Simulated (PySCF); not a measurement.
CH5GaO

Input file:

```
{"job": {"kind": "inter", "xc": "wB97M-D3(BJ)", "basis": "def2-TZVPD", "pairs": false}, "charge": 0, "multiplicity": 1, "parts": [{"atoms": "0-3", "charge": 0, "multiplicity": 1}, {"atoms": "4-7", "charge": 0, "multiplicity": 1}]}
Ga     0.335287    -0.188281    -0.384586
H      0.065462    -1.718474    -0.198679
H     -0.008723     0.759248    -1.568195
H      1.109782     0.340933     3.001591
C      1.617399    -0.056742     2.115659
O      1.177670     0.614906     0.965341
H      1.432507    -1.139339     2.079760
H      2.693972     0.096919     2.248128
```

Run with:

```sh
OMP_NUM_THREADS=1 python cluster_run.py task.json out
```

Geometry: PBE0-D3(BJ)/def2-TZVPD.

The calculation used PySCF, wB97M-D3(BJ)/def2-TZVPD, SCF density, gas phase.

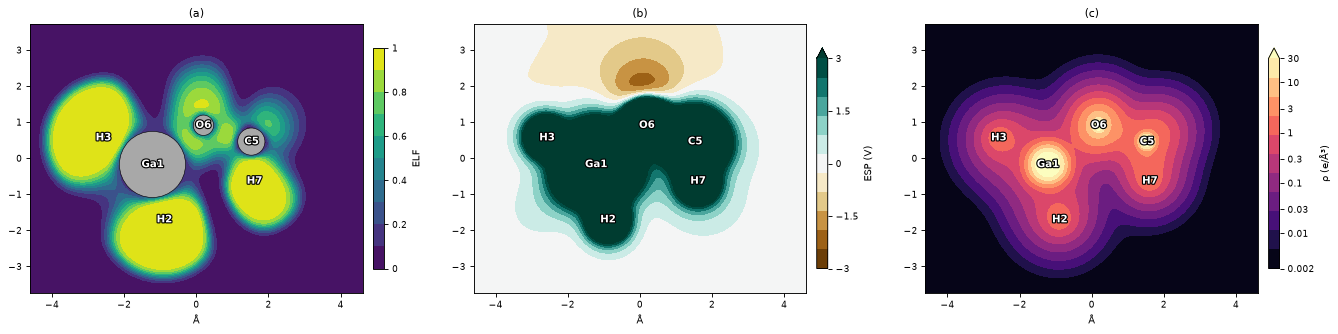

Figure 1. (a) ELF; (b) electrostatic potential; (c) electron density on the plane of atoms H2, Ga1 and O6. Grey discs cover the atomic cores in the ELF map.

What do the fields say about this system?

The section cuts through Ga, H, C and O sites. C–O (1.40 Å): ρ at the midpoint is about 2.1 e/Å³, with its minimum of 1.8 e/Å³ about 0.5 Å from C; the ELF peaks at about 0.90 between the atoms (a polar covalent bond). Ga–O (1.78 Å): ρ is about 0.91 e/Å³ halfway; the ELF peaks at about 0.85 in the valence shell of O, 0.6 Å from its nucleus, and is about 0.20 at the midpoint. C–H (1.10 Å): ρ is about 2 e/Å³ halfway; the ELF climbs to about 1 towards the hydrogen, as it does in any bond to H (an ordinary covalent bond to hydrogen). Ga–H (1.55 Å): the density is about 1 e/Å³ at the midpoint; the ELF climbs to about 1 towards the hydrogen. The ELF also peaks beside O6, away from the bonds: lone-pair regions. In this plane, outside the dense part of the molecule, the potential is most negative (−2.1 V) near O6.

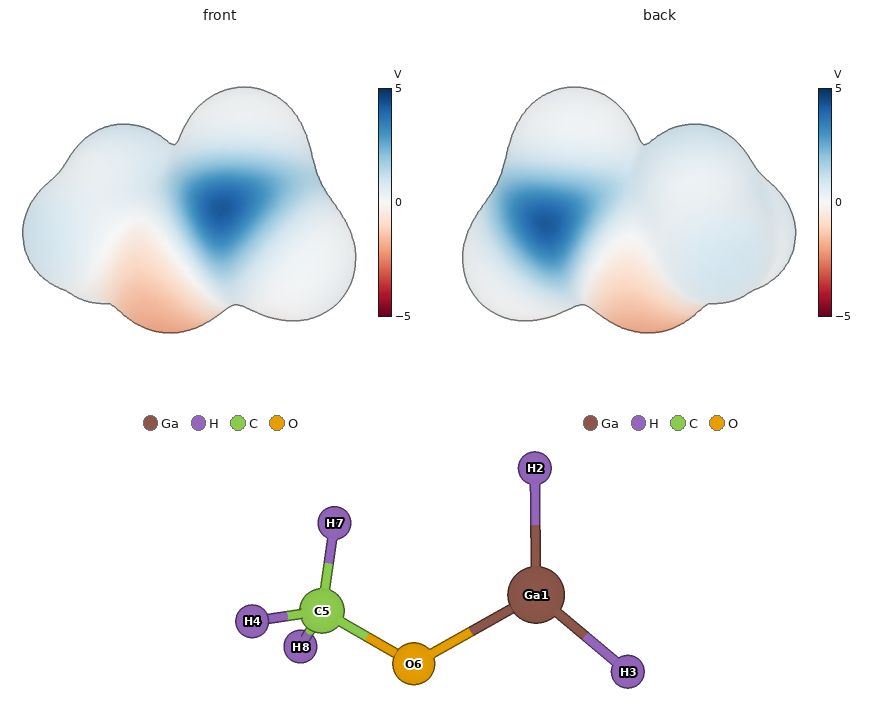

Figure 2. The molecular electrostatic potential painted on the density surface at 0.004 e/bohr³, seen from the front and from behind; the colour scale runs from red (negative) to blue (positive). The bare structure is drawn below in the same view.

Which sites attract a positive test charge, and which a negative one?

A positive charge is drawn to the negative regions and a negative charge to the positive ones. The most negative region (about −1.8 V, or −42 kcal/mol for a unit charge) lies over O6, the most positive (about +4.1 V, or +95 kcal/mol for a unit charge) over Ga1. O6 is a likely acceptor of a hydrogen bond.

How polar is the molecule by this calculation?

Its dipole moment is 1.16 D.

The PySCF run behind this (8 atoms in its input) took 66 s of wall time on one thread of Arm Neoverse N1, with a peak memory of 0.84 GiB. The host was shared, so the time is rough.
